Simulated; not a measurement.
# Band gap in an electric field: 1T-CdI₂ four layers, AA

Runs of 1T-CdI₂ four layers, AA, by PBE; each point is a run of its own. Spin–orbit coupling is left out.

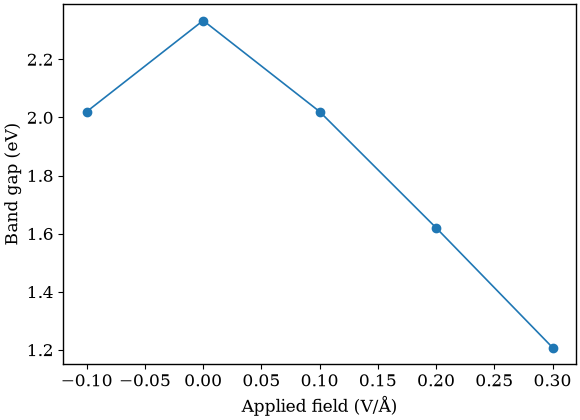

Without a field the gap is 2.33 eV; at 0.3 V/Å it is 1.21 eV.

Unless a measurement is named, the values are calculated.

Wall times in the study that this comes from, which may hold more runs than are used here (PBE-D3(BJ), CdI2, 12 atoms, k-mesh 12×12×1, cutoff 420 eV), all on 4 threads of Intel Xeon Platinum 8488C (Sapphire Rapids), shared host:

| run | runs | wall time |
| --- | --- | --- |
| SCF, bands and DOS | 1 | 87 s |
| SCF and bands | 4 | 89 s to 1.8 min each |
